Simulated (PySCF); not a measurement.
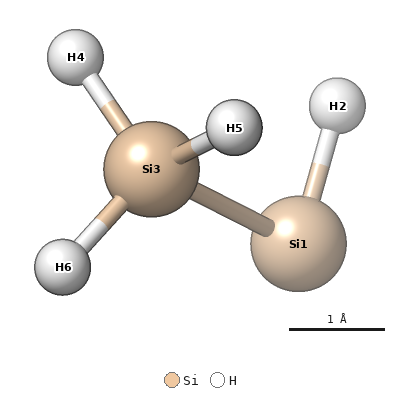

Fig. 1: The structure (ball-and-stick view, seen at a tilt; atoms are numbered from 1 in the order of the input). Bond lengths as drawn: H–Si 1.49 to 1.53 Å and Si–Si 2.38 Å.

**Frequency calculation, with input and output: Si2H4**

Si2H4, computed with RKS PBE0-D4/def2-TZVP, density fitting (PySCF 2.14.0).

The geometry comes from this level: PBE0-D4/def2-TZVP.

Input
```python
import json, numpy as np
from pyscf import gto, scf, dft, mp, cc
EV, BOHR = 27.211386245988, 0.529177210903
mol = gto.M(atom="""
Si -1.138553 -0.102964 1.003903
H -0.241332 0.625342 2.001671
Si -0.114085 1.181918 -0.718232
H 1.371812 1.252888 -0.619278
H -0.655354 2.561317 -0.503771
H -0.470932 0.772337 -2.104260
""", basis="def2-tzvp", charge=0, spin=0, max_memory=8670, verbose=0)
def mean_field(mol, dm=None):
    mf = dft.RKS(mol, xc="pbe0").density_fit()
    mf.conv_tol = 1e-9; mf.grids.level = 4
    mf.kernel(dm0=dm)
    if not mf.converged: mf = mf.newton().run(mf.mo_coeff, mf.mo_occ)
    assert mf.converged
    return mf
def d4(mol):
    from pyscf.dispersion.dftd4 import DFTD4Dispersion
    real = gto.M(atom=[(mol.atom_pure_symbol(i), mol.atom_coord(i)) for i in range(6)], unit='B', charge=mol.charge, spin=None, basis='def2-svp', verbose=0)
    r = DFTD4Dispersion(real, xc="pbe0", atm=True).get_dispersion(grad=True); return r["energy"], r["gradient"]
def energy_and_gradient(mol, dm=None):
    mf = mean_field(mol, dm); e, g = d4(mol)
    return mf, (mf.e_tot + e) * EV, (mf.nuc_grad_method().kernel()[:6] + g) * EV / BOHR
out = {}
from pyscf.hessian import thermo
mf = mean_field(mol); n = mol.natm; h = mf.Hessian().kernel(); x0 = mol.atom_coords()
for i in range(n):
    for a in range(3):
        g = []
        for s in (1, -1):
            x = x0.copy(); x[i, a] += s * 0.005; g.append(d4(mol.set_geom_(x, unit='B', inplace=False))[1])
        h[i, :, a, :] += (g[0] - g[1]) / 0.01
for i in range(n): h[i, i] -= h[i].sum(0)  # translational sum rule: the analytic Hessian lacks the grid's response
w = thermo.harmonic_analysis(mol, h, imaginary_freq=False)['freq_wavenumber']; r = w[w > 0] * 1.239842e-4; T = [298.15, 498.15, 698.15, 898.15]
print("Vibrations: " + " ".join(f"{a:.2f}" for a in w) + f" cm⁻¹, zero-point energy {r.sum() / 2:.6f} eV")
A = [r.sum() / 2 + 8.617333e-5 * t * np.log(1 - np.exp(-r / 8.617333e-5 / t)).sum() for t in T]
out.update(energy=(mf.e_tot + d4(mol)[0]) * EV, converged=True, hessian=(h.transpose(0, 2, 1, 3).reshape(3 * n, -1) * EV / BOHR**2).round(5).tolist(), temperatures=T, free_energy=A)
out['s2'] = mf.spin_square()[0]; out['nelec'] = mol.nelec
print(f"Total energy {out['energy']:.6f} eV, <S^2> {out['s2']:.4f}")
json.dump(out, open("out.json", "w"), default=float)
```

Launched with:
```bash
OMP_NUM_THREADS=4 python run.py
```

What the program printed
```
Vibrations: 93.81 321.22 405.85 427.06 704.94 849.12 914.43 945.34 2040.28 2165.73 2198.52 2214.67 cm⁻¹, zero-point energy 0.823314 eV
Total energy -15811.843890 eV, <S^2> 0.0000
```

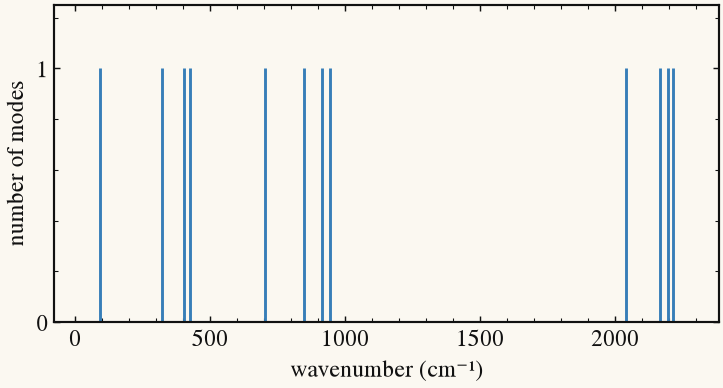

Fig. 2: Harmonic vibrational wavenumbers from the force constants; neighbouring modes closer than 10 cm⁻¹ are counted in one stick. 12 modes from 94 to 2215 cm⁻¹, none imaginary.

Results in brief

| quantity | value |
| --- | --- |
| outcome | converged |
| total energy | −15811.8439 eV |
| hardware | 4 threads of Arm Neoverse V2, 23 GiB of memory available, shared host |
| wall time | 41 s (CPU time 2.4 min) |
| peak memory | 1.3 GiB |
